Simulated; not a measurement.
# Run report: SnH5, geometry relaxation

SnH5, multiplicity 2, computed with UKS PBE/def2-SVP.

The input holds or restrains some coordinates. It belongs to a series of runs on one base structure; here: pulled along the bonds that form and break, towards end B. Figures and captions count atoms from 1; the log counts them from 0 in places.

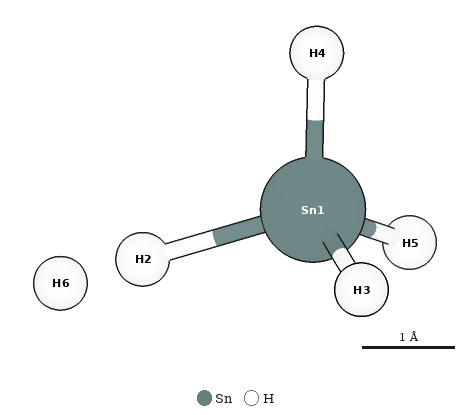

**Figure 1.** The structure as given in the input (ball-and-stick view, seen at a tilt; atoms are numbered from 1 in the order of the input). Sticks mark near contacts. Bond lengths as drawn: H–Sn 1.74 to 1.99 Å.

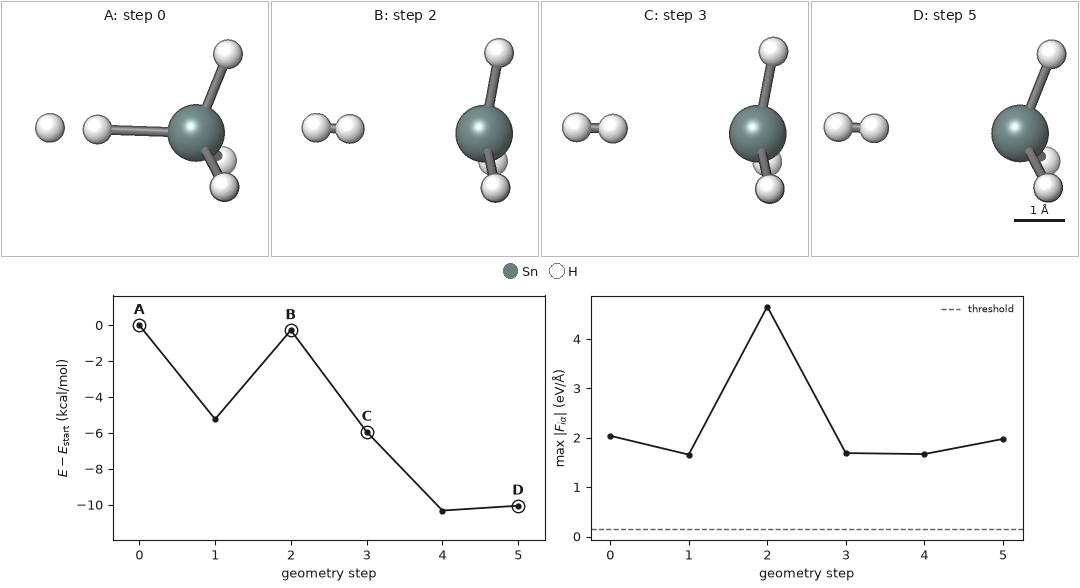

**Figure 2.** Frames of the restrained relaxation (ball-and-stick view, seen at a tilt) above the curves, on which the letters mark them (the first geometry is step 0 here and step 1 in the log).

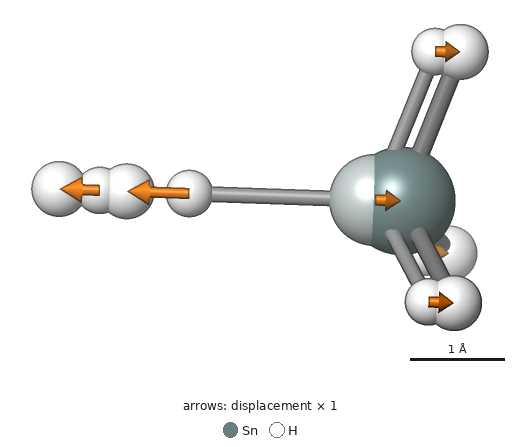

**Figure 3.** Start (faint) and end (solid) with the displacements as orange arrows, at true length (ball-and-stick view, seen at a tilt). The two geometries are laid on each other by the best rigid fit. The largest move after the best rigid fit is that of H2, 0.67 Å. By element the largest moves are H 0.67 Å, Sn 0.28 Å. Among the contacts that change: Sn1–H2 1.990 → 2.944 Å, H2–H6 0.960 → 0.723 Å. New bonds form: H2–H6 (0.96 → 0.72 Å). Bonds break: Sn1–H2 (1.99 → 2.94 Å). Over 5 geometry steps the energy falls by 10.0 kcal/mol. The largest force component goes from 2 to 2 eV/Å. (Atoms are counted from 1 in the order of the input.)

The input that produced these results follows, with the program's output.

**Input file**
```yaml
crystal:
  periodic: [false, false, false]
  atoms:
    - { symbol: Sn, position_ang: [0.0, 0.0, 0.0] }
    - { symbol: H, position_ang: [0.0, 0.0, 1.99] }
    - { symbol: H, position_ang: [1.6408, 0.0, -0.5794] }
    - { symbol: H, position_ang: [-0.8195, 1.4198, -0.5794] }
    - { symbol: H, position_ang: [-0.8195, -1.4198, -0.5794] }
    - { symbol: H, position_ang: [0.0, 0.0, 2.95] }
magnetization:
  spin_polarized: true
  initial_magnetization: 1
basis:
  gaussian: { orbitals: def2-SVP }
hamiltonian:
  xc: pbe
relax:
  f_tol: 0.15
  max_steps: 25
  restrain:
    - { distance: [1, 5], at: 0.66, k: 30.0 }
    - { distance: [0, 1], at: 2.94, k: 30.0 }
```

Run as:
```bash
dft run input.yaml --threads 1 --pin off --max-ram 2048MiB --backend cpu --events-out ev --progress --plain --runs-dir out
```

**Log**
```
The last accepted step is kept in [file] (removed where the run ends without a failure and the disk answers)
Engine: dft, aarch64-unknown-linux-gnu
Functional definition: PBE
  parameter kappa = 0.804
  parameter beta = 0.06672455060314922
  exchange = pbe_x(kappa = kappa, mu = beta*pi^2/3)
  correlation = pbe_c(beta = beta)
581 factors; their error is unknown
mean field evaluation 1: about -5908.4656 eV, gradient 9.4e0 eV
mean field evaluation 2: about -5908.9071 eV, gradient 6.5e0 eV
mean field evaluation 4: about -5909.2002 eV, gradient 2.0e-1 eV
mean field evaluation 8: about -5909.1936 eV, gradient 9.4e-2 eV
mean field evaluation 16: about -5909.1937 eV, gradient 5.2e-5 eV
mean field -5909.19366693 eV, -217.1588618643 hartree, gradient 5.2e-5 eV, S^2 0.753610; 0 other end points of the search recorded, 0 dependent functions left out
the calculation of the forces begins
reference -5909.19370690 eV, -217.1588633333 hartree; 14, 13 occupied and 37, 38 virtual orbitals, 581 factors
relax step   1: F+E_penalty+E_count = -5909.19366693 eV  Δ(F+E_penalty+E_count) = +0.000e0 eV  max|allowed force component| = 2.039e0 eV/Å  E_restraint = 14.88750000 eV  max|allowed force component, restraints' pulls added| = 3.954e1 eV/Å  Δτ_max = 0.0000 Å  (26 SCF iters, accepted)
  distance H 1 - H 5 = 0.9600 Å
  distance Sn 0 - H 1 = 1.9900 Å
these checks for a lower state are left out or cut short: starts, cluster_reference, orbital_swaps, neighbouring_geometries, increment
581 factors; their error is unknown
mean field -5909.42053485 eV, -217.1671991067 hartree, gradient 6.7e-5 eV, S^2 0.751622; 0 other end points of the search recorded, 0 dependent functions left out
the calculation of the forces begins
reference -5909.42057318 eV, -217.1672005152 hartree; 14, 13 occupied and 37, 38 virtual orbitals, 581 factors
relax step   2: F+E_penalty+E_count = -5909.42053485 eV  Δ(F+E_penalty+E_count) = -2.269e-1 eV  max|allowed force component| = 1.658e0 eV/Å  E_restraint = 5.26447496 eV  max|allowed force component, restraints' pulls added| = 1.910e1 eV/Å  Δτ_max = 0.1949 Å  (27 SCF iters, accepted)
  distance H 1 - H 5 = 0.7470 Å
  distance Sn 0 - H 1 = 2.3540 Å
these checks for a lower state are left out or cut short: starts, cluster_reference, orbital_swaps, neighbouring_geometries, increment
581 factors; their error is unknown
mean field -5909.20589479 eV, -217.1593112297 hartree, gradient 1.8e-5 eV, S^2 0.752128; 0 other end points of the search recorded, 0 dependent functions left out
the calculation of the forces begins
reference -5909.20593399 eV, -217.1593126705 hartree; 14, 13 occupied and 37, 38 virtual orbitals, 581 factors
relax step   3: F+E_penalty+E_count = -5909.20589479 eV  Δ(F+E_penalty+E_count) = +2.146e-1 eV  max|allowed force component| = 4.655e0 eV/Å  E_restraint = 0.79025743 eV  max|allowed force component, restraints' pulls added| = 6.243e0 eV/Å  Δτ_max = 0.1955 Å  (26 SCF iters, accepted)
  distance H 1 - H 5 = 0.6750 Å
  distance Sn 0 - H 1 = 2.7110 Å
these checks for a lower state are left out or cut short: starts, cluster_reference, orbital_swaps, neighbouring_geometries, increment
581 factors; their error is unknown
mean field evaluation 32: about -5909.4325 eV, gradient 2.2e0 eV
mean field -5909.45103631 eV, -217.1683200146 hartree, gradient 1.1e-5 eV, S^2 0.751987; 0 other end points of the search recorded, 0 dependent functions left out
the calculation of the forces begins
reference -5909.45107616 eV, -217.1683214789 hartree; 14, 13 occupied and 37, 38 virtual orbitals, 581 factors
relax step   4: F+E_penalty+E_count = -5909.45103631 eV  Δ(F+E_penalty+E_count) = -2.451e-1 eV  max|allowed force component| = 1.689e0 eV/Å  E_restraint = 0.08048700 eV  max|allowed force component, restraints' pulls added| = 1.106e0 eV/Å  Δτ_max = 0.1945 Å  (28 SCF iters, accepted)
  distance H 1 - H 5 = 0.7310 Å
  distance Sn 0 - H 1 = 2.9220 Å
these checks for a lower state are left out or cut short: starts, cluster_reference, orbital_swaps, neighbouring_geometries, increment
581 factors; their error is unknown
mean field -5909.64107019 eV, -217.1753036308 hartree, gradient 8.1e-5 eV, S^2 0.750923; 0 other end points of the search recorded, 0 dependent functions left out
the calculation of the forces begins
reference -5909.64111024 eV, -217.1753051026 hartree; 14, 13 occupied and 37, 38 virtual orbitals, 581 factors
relax step   5: F+E_penalty+E_count = -5909.64107019 eV  Δ(F+E_penalty+E_count) = -1.900e-1 eV  max|allowed force component| = 1.669e0 eV/Å  E_restraint = 0.07358332 eV  max|allowed force component, restraints' pulls added| = 6.199e-1 eV/Å  Δτ_max = 0.2000 Å  (29 SCF iters, accepted)
  distance H 1 - H 5 = 0.7300 Å
  distance Sn 0 - H 1 = 2.9369 Å
these checks for a lower state are left out or cut short: starts, cluster_reference, orbital_swaps, neighbouring_geometries, increment
581 factors; their error is unknown
mean field -5909.62937235 eV, -217.1748737431 hartree, gradient 8.3e-5 eV, S^2 0.750942; 0 other end points of the search recorded, 0 dependent functions left out
the calculation of the forces begins
reference -5909.62941251 eV, -217.1748752190 hartree; 14, 13 occupied and 37, 38 virtual orbitals, 581 factors
relax step   6: F+E_penalty+E_count = -5909.62937235 eV  Δ(F+E_penalty+E_count) = +1.170e-2 eV  max|allowed force component| = 1.975e0 eV/Å  E_restraint = 0.05982463 eV  max|allowed force component, restraints' pulls added| = 8.736e-2 eV/Å  Δτ_max = 0.0273 Å  (25 SCF iters, accepted)
  distance H 1 - H 5 = 0.7231 Å
  distance Sn 0 - H 1 = 2.9435 Å
581 factors; their error is unknown
mean field evaluation 64: about -5909.6294 eV, gradient 4.1e-3 eV
mean field -5909.62937235 eV, -217.1748737431 hartree, gradient 8.3e-5 eV, S^2 0.750942; 1 other end points of the search recorded, 0 dependent functions left out
the calculation of the forces begins
reference -5909.62941251 eV, -217.1748752190 hartree; 14, 13 occupied and 37, 38 virtual orbitals, 581 factors
Total energy: -5909.62941251 eV, -217.1748752190 hartree
Atom 0 at     0.000578     0.000000    -0.281947 Å, force     0.000021     0.000000    -0.028428 eV/Å
Atom 1 at    -0.000259     0.000000     2.661585 Å, force    -0.000351    -0.000000    -1.873022 eV/Å
Atom 2 at     1.646493     0.000000    -0.854328 Å, force    -0.031854     0.000000    -0.024488 eV/Å
Atom 3 at    -0.822454     1.425469    -0.854075 Å, force     0.015920    -0.027704    -0.024500 eV/Å
Atom 4 at    -0.822454    -1.425469    -0.854075 Å, force     0.015920     0.027704    -0.024500 eV/Å
Atom 5 at    -0.000105    -0.000000     3.384639 Å, force     0.000344    -0.000000     1.974936 eV/Å
Dipole moment:     0.000009    -0.000000     0.047336 e Å
```

**Trajectory as extended XYZ (Å, eV, eV/Å), 6 frames, from step=1 to step=6**
```
6
Properties=species:S:1:pos:R:3:forces:R:3 step=1 energy=-5909.19367
Sn    0.0000    0.0000    0.0000    0.0158   0.0000  -0.6476
H     0.0000    0.0000    1.9900    0.0000   0.0000   2.0394
H     1.6408    0.0000   -0.5794   -0.0345   0.0000  -0.0208
H    -0.8195    1.4198   -0.5794    0.0094  -0.0162  -0.0263
H    -0.8195   -1.4198   -0.5794    0.0094   0.0162  -0.0263
H     0.0000    0.0000    2.9500    0.0000   0.0000  -1.3184
6
Properties=species:S:1:pos:R:3:forces:R:3 step=2 energy=-5909.42054
Sn    0.0002    0.0000   -0.1691    0.0141   0.0000   0.3641
H     0.0000    0.0000    2.1850    0.0000   0.0000  -1.0899
H     1.6439    0.0000   -0.5820    0.3988   0.0000  -0.3084
H    -0.8211    1.4226   -0.5820   -0.2065   0.3580  -0.3121
H    -0.8211   -1.4226   -0.5820   -0.2065  -0.3580  -0.3121
H     0.0000    0.0000    2.9320   -0.0001   0.0000   1.6584
6
Properties=species:S:1:pos:R:3:forces:R:3 step=3 energy=-5909.20590
Sn    0.0005    0.0000   -0.3646    0.0041   0.0000   0.6286
H    -0.0001    0.0000    2.3464   -0.0003   0.0000  -4.3800
H     1.6658    0.0000   -0.6004    0.4279   0.0000  -0.3007
H    -0.8322    1.4418   -0.6005   -0.2160   0.3749  -0.3014
H    -0.8322   -1.4418   -0.6005   -0.2160  -0.3749  -0.3014
H     0.0000    0.0000    3.0214    0.0004   0.0000   4.6551
6
Properties=species:S:1:pos:R:3:forces:R:3 step=4 energy=-5909.45104
Sn    0.0006    0.0000   -0.4372    0.0003   0.0000   0.6851
H    -0.0004    0.0000    2.4849   -0.0009   0.0000  -1.5643
H     1.6958    0.0000   -0.6873    0.0099   0.0000  -0.2698
H    -0.8472    1.4680   -0.6872   -0.0051   0.0092  -0.2700
H    -0.8472   -1.4680   -0.6872   -0.0051  -0.0092  -0.2700
H     0.0001    0.0000    3.2159    0.0010   0.0000   1.6890
6
Properties=species:S:1:pos:R:3:forces:R:3 step=5 energy=-5909.64107
Sn    0.0006    0.0000   -0.2577    0.0001   0.0000  -0.2025
H    -0.0004    0.0000    2.6792   -0.0009   0.0000  -1.5717
H     1.6305    0.0000   -0.8764    0.0125   0.0000   0.0351
H    -0.8145    1.4116   -0.8762   -0.0063   0.0111   0.0350
H    -0.8145   -1.4116   -0.8762   -0.0063  -0.0111   0.0350
H     0.0000    0.0000    3.4092    0.0009   0.0000   1.6690
6
Properties=species:S:1:pos:R:3:forces:R:3 step=6 energy=-5909.62937
Sn    0.0006    0.0000   -0.2819    0.0000   0.0000  -0.0284
H    -0.0003    0.0000    2.6616   -0.0004   0.0000  -1.8730
H     1.6465    0.0000   -0.8543   -0.0319   0.0000  -0.0245
H    -0.8225    1.4255   -0.8541    0.0159  -0.0277  -0.0245
H    -0.8225   -1.4255   -0.8541    0.0159   0.0277  -0.0245
H    -0.0001    0.0000    3.3846    0.0003   0.0000   1.9749
```

**Key numbers**

```json
{"quantity": "outcome", "value": "converged under the restraints of the input"}
{"quantity": "total energy", "value": "−5909.6294 eV"}
{"quantity": "mean-field energy", "value": "−5909.6294 eV"}
{"quantity": "⟨S²⟩", "value": "0.751"}
{"quantity": "largest force (length of the vector) at the end, held atoms and coordinates included", "value": "1.975 eV/Å"}
{"quantity": "hardware", "value": "1 thread of Arm Neoverse V1, 24 GiB of memory available, shared host"}
{"quantity": "wall time", "value": "11 s"}
{"quantity": "peak memory", "value": "0.11 GiB"}
```
